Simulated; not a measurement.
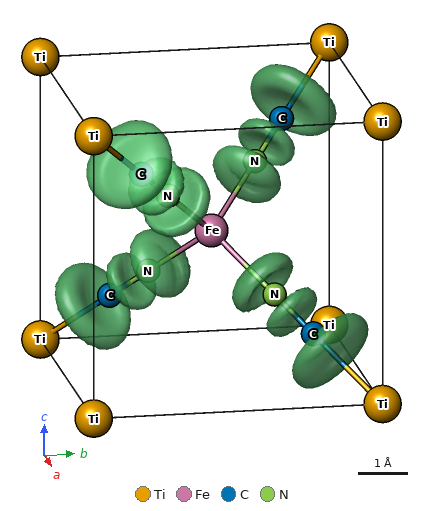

Figure 1: TiFeC4N4. Isosurface of the electron localisation function at 0.8 (green), seen at an oblique angle. Core shells and regions of very low density are left out. Sticks mark near contacts.

Space group P-43m; a structure generated by program, which may or may not match a known phase; spin-polarised.

Level of theory: DFT PBE, scalar-relativistic, plane waves, PAW.

In a PAW calculation such maps are meaningful between the atoms, not at the nuclei.

Q: What do the ELF domains correspond to?

A: The surface consists of four regions between bonded C–N atoms, four lobes of the valence shell of C pointing towards Ti (polar bonds) and four lobes of the valence shell of N pointing towards Fe, counted in one cell of 10 atoms. Any copies at cell faces, edges or corners count once.

Values along some short contacts:
C–N (1.18 Å): the ELF peaks at about 0.85 between the atoms. Fe–N (1.92 Å): the ELF peaks at about 0.90 in the valence shell of N, 0.6 Å from its nucleus, and is about 0.20 at the midpoint (no localised pair shows between them).

Q: Which magnetic arrangement did the calculation end in?

A: Ferrimagnetic (opposed moments on unlike sites) in this solution; site moments Ti: −0.8 μB; Fe: +2.7 μB in one cell of 10 atoms.

Time and hardware: the PBE cell relaxation behind this (10 atoms in its input) took 1.7 min of wall time on one thread of Intel Xeon 6975P-C (Granite Rapids), with a peak memory of 0.65 GiB. Launch command: `dft run input.yaml --threads 1 --pin off --max-ram 2560MiB --backend cpu --events-out ev --progress --plain --runs-dir out`. The host was shared, so the time is rough. The program was a development build.
